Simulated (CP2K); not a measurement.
# MNDO run of C3H2O (SMILES O=c1cc1)

Aim: the vertical electron affinity of C3H2O at MNDO, from 2 runs. 

The calculation is run with CP2K 2026.2.

1 further run of the same task is left out (set aside as unsound or not needed).

### 1 The structure to begin with

C3H2O has 6 atoms, charge 0, and is taken as a singlet. SMILES: `O=c1cc1`. The coordinates come from a GFN2-xTB relaxation.

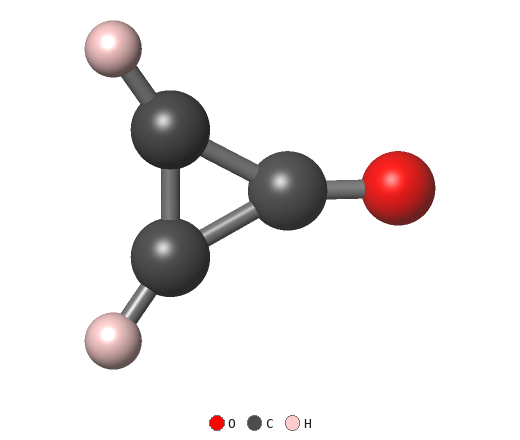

Viewed from a chosen angle; oxygen red, carbon dark grey, hydrogen pink.

### 2 Energy and forces at MNDO

Input file job.inp:

```
&global
  project_name job
  run_type ENERGY_FORCE
  print_level MEDIUM
&end global
&force_eval
  method QS
  &dft
    charge 0
    multiplicity 1
    &qs
      method MNDO
      eps_default 1.0E-10
      &se
        &coulomb
          cutoff [angstrom] 50
          rc_range [angstrom] 0
        &end coulomb
        &exchange
          cutoff [angstrom] 50
          rc_range [angstrom] 0
        &end exchange
      &end se
    &end qs
    &poisson
      periodic NONE
      poisson_solver ANALYTIC
    &end poisson
    &scf
      scf_guess ATOMIC
      eps_scf 1.0E-06
      max_scf 150
      &diagonalization
        algorithm STANDARD
      &end diagonalization
      &mixing
        method DIRECT_P_MIXING
        alpha 0.4
      &end mixing
    &end scf
    ! extra output
    &print
      &moments
        periodic F
        reference COM
        max_moment 1
      &end moments
      &mo ON
        energies T
        occupation_numbers T
        ndigits 6
        &each
          qs_scf 0
        &end each
        add_last NUMERIC
      &end mo
      &hirshfeld OFF
      &end hirshfeld
    &end print
  &end dft
  ! atoms, cell and kinds
  &subsys
    &cell
      abc [angstrom] 14.7 15.1 14
      periodic NONE
    &end cell
    &coord
      O     -0.019610    -1.852770     0.848070
      C     -0.007630    -0.771420     0.353250
      C      0.593690     0.234860    -0.467590
      C     -0.585820     0.517640     0.123230
      H      1.362040     0.611780    -1.105630
      H     -1.342660     1.259910     0.248680
    &end coord
    &topology
      &center_coordinates
      &end center_coordinates
    &end topology
  &end subsys
  ! extra output
  &print
    &forces ON
    &end forces
  &end print
&end force_eval
```

The run is started by

```
$ OMP_NUM_THREADS=1 cp2k.psmp -i job.inp > job.out 2>&1
```

Output:

```text
CP2K| version string:                                       CP2K version 2026.2
[...]
 GLOBAL| Method name                                                        CP2K
[...]
 GLOBAL| Run type                                                   ENERGY_FORCE
[...]
                             - Atoms:                                          6
[...]
                             - Spherical basis functions:                     18
[...]
 Number of electrons:                                                         20
[...]
     1 P_Mix/Diag. 0.40E+00    0.0     0.60950217       -20.8307872110 -2.08E+01
[...]
    16 DIIS/Diag.  0.20E-06    0.0     0.00000016       -26.8431027046 -1.14E-11
  *** SCF run converged in    16 steps ***
  Core-core repulsion energy [eV]:                           1106.73286985086952
  Core Hamiltonian energy [eV]:                             -1171.50982997457891
  Two-electron integral energy [eV]:                        -1331.32202294534659
  Electronic energy [eV]:                                   -1837.17084144725209
  Total energy [eV]:                                         -730.43797159638257
  Atomic reference energy [eV]:                               732.51578479892498
  Heat of formation [kcal/mol]:                                47.91551453931832
[...]
 SE_DIPOLE| Moment [Debye]         -0.03057672      -2.80747643       1.28504225
 SE_DIPOLE| Derivative [a.u.]       0.00000000       0.00000000       0.00000000
 ENERGY| Total FORCE_EVAL ( QS ) energy [hartree]            -26.843102704620371
 FORCES| Atomic forces [hartree/bohr]
 FORCES|   Atom     x               y               z               |f|
 FORCES|      1 -4.31148199E-04 -4.41666895E-02  2.02245107E-02   4.85789376E-02
 FORCES|      2 -2.21940512E-04 -8.42598514E-03  3.88401326E-03   9.28073500E-03
 FORCES|      3  2.62373550E-02  2.49333198E-02 -2.71892172E-02   4.52694463E-02
 FORCES|      4 -2.54912496E-02  3.71804859E-02 -1.28114490E-03   4.50980451E-02
 FORCES|      5  1.44497774E-03 -5.12164379E-03  1.41990618E-03   5.50775175E-03
 FORCES|      6 -1.53799441E-03 -4.39948728E-03  2.94193198E-03   5.51143166E-03
 FORCES| Sum     5.55111512E-17 -4.71844785E-16  3.81639165E-17
 FORCES| Total atomic force                                       4.76629284E-16
[...]
```

Wall time 1.4 s (1 thread of Intel Xeon Platinum 8375C at 2.90GHz (Ice Lake), shared host); peak memory 0.19 GiB.

### 3 The doublet anion at the same level

Input file run.inp:

```
&FORCE_EVAL
  METHOD QS
  &DFT
    CHARGE -1
    MULTIPLICITY 2
    UNRESTRICTED_KOHN_SHAM T
    ! Quickstep
    &QS
      METHOD MNDO
      EPS_DEFAULT 1.0E-10
      &SE
        &COULOMB
          CUTOFF [angstrom] 50
          RC_RANGE [angstrom] 0
        &END COULOMB
        &EXCHANGE
          CUTOFF [angstrom] 50
          RC_RANGE [angstrom] 0
        &END EXCHANGE
      &END SE
    &END QS
    ! no periodic images
    &POISSON
      PERIODIC NONE
      POISSON_SOLVER ANALYTIC
    &END POISSON
    &SCF
      SCF_GUESS ATOMIC
      EPS_SCF 1.0E-06
      MAX_SCF 100
      &DIAGONALIZATION
        ALGORITHM STANDARD
      &END DIAGONALIZATION
      &MIXING
        METHOD DIRECT_P_MIXING
        ALPHA 0.4
      &END MIXING
    &END SCF
    ! extra output
    &PRINT
      &MOMENTS
        PERIODIC F
        REFERENCE COM
        MAX_MOMENT 1
      &END MOMENTS
      &MO ON
        ENERGIES T
        OCCUPATION_NUMBERS T
        NDIGITS 6
        &EACH
          QS_SCF 0
        &END EACH
        ADD_LAST NUMERIC
      &END MO
      &HIRSHFELD OFF
      &END HIRSHFELD
    &END PRINT
  &END DFT
  ! atoms, cell and kinds
  &SUBSYS
    ! vacuum box
    &CELL
      ABC 14.7 15.1 14
      PERIODIC NONE
    &END CELL
    &COORD
      O     -0.019610    -1.852770     0.848070
      C     -0.007630    -0.771420     0.353250
      C      0.593690     0.234860    -0.467590
      C     -0.585820     0.517640     0.123230
      H      1.362040     0.611780    -1.105630
      H     -1.342660     1.259910     0.248680
    &END COORD
    &TOPOLOGY
      &CENTER_COORDINATES
      &END CENTER_COORDINATES
    &END TOPOLOGY
  &END SUBSYS
  ! extra output
  &PRINT
    &FORCES ON
    &END FORCES
  &END PRINT
&END FORCE_EVAL

&GLOBAL
  PROJECT run
  RUN_TYPE ENERGY_FORCE
  PRINT_LEVEL MEDIUM
&END GLOBAL
```

The run is started by

```
$ OMP_NUM_THREADS=1 cp2k.psmp run.inp > run.out
```

Output:

```text
CP2K| version string:                                       CP2K version 2026.2
[...]
 GLOBAL| Method name                                                        CP2K
[...]
 GLOBAL| Run type                                                   ENERGY_FORCE
[...]
                             - Atoms:                                          6
[...]
                             - Spherical basis functions:                     18
[...]
 Number of electrons:                                                         11
[...]
     1 P_Mix/Diag. 0.40E+00    0.0     0.29304480       -21.0582467291 -2.11E+01
[...]
    18 DIIS/Diag.  0.27E-06    0.0     0.00000096       -26.8595881127 -3.21E-11
  *** SCF run converged in    18 steps ***
  Core-core repulsion energy [eV]:                           1106.73286985086952
  Core Hamiltonian energy [eV]:                             -1212.17044835193860
  Two-electron integral energy [eV]:                        -1250.89796772441150
  Electronic energy [eV]:                                   -1837.61943221414413
  Total energy [eV]:                                         -730.88656236327472
  Atomic reference energy [eV]:                               732.51578479892498
  Heat of formation [kcal/mol]:                                37.57076488283969
[...]
 SE_DIPOLE| Moment [Debye]         -0.00408660      -0.23041569       0.10538594
 SE_DIPOLE| Derivative [a.u.]       0.00000000       0.00000000       0.00000000
 ENERGY| Total FORCE_EVAL ( QS ) energy [hartree]            -26.859588112692187
 FORCES| Atomic forces [hartree/bohr]
 FORCES|   Atom     x               y               z               |f|
 FORCES|      1 -9.67363432E-04 -9.30232512E-02  4.25810616E-02   1.02310351E-01
 FORCES|      2  7.42338895E-04  8.12302883E-02 -3.71660063E-02   8.93320930E-02
 FORCES|      3  8.35504483E-02 -6.57335346E-03 -4.78935746E-02   9.65281351E-02
 FORCES|      4 -8.31783742E-02  3.33066777E-02  3.56380701E-02   9.64263904E-02
 FORCES|      5 -1.66683708E-03 -7.08731559E-03  4.21212200E-03   8.41132331E-03
 FORCES|      6  1.51978753E-03 -7.85304578E-03  2.62832716E-03   8.41951221E-03
 FORCES| Sum     1.66533454E-16  4.16333634E-17  2.70616862E-16
 FORCES| Total atomic force                                       3.20468742E-16
[...]
```

It took 1.5 s on 1 thread of Intel Xeon Platinum 8375C at 2.90GHz (Ice Lake), shared host; peak memory 0.19 GiB.

### 4 What came out

Level: MNDO.

| quantity | value |
| --- | --- |
| singlet C3H2O: total energy | -26.84310 Eh |
| singlet C3H2O: dipole moment | 3.09 D |
| singlet C3H2O: HOMO energy | -10.22 eV |
| singlet C3H2O: heat of formation at this unrelaxed shape | 47.9 kcal/mol |
| singlet C3H2O: largest force on an atom | 2.498 eV/Å |
| doublet anion: total energy | -26.85959 Eh |
| doublet anion: HOMO energy (highest over α and β) | -0.99 eV |
| doublet anion: heat of formation at this unrelaxed shape | 37.6 kcal/mol |
| doublet anion: largest force on an atom | 5.261 eV/Å |
| vertical electron affinity (to the doublet anion) | 0.449 eV |

**Reading.** At fixed nuclei the extra electron is bound by 0.45 eV (10.3 kcal/mol). The largest force (singlet C3H2O) is 2.50 eV/Å: the shape isn't a stationary point for this species at this level. A minimal valence basis can't be trusted even for the sign of an electron affinity.
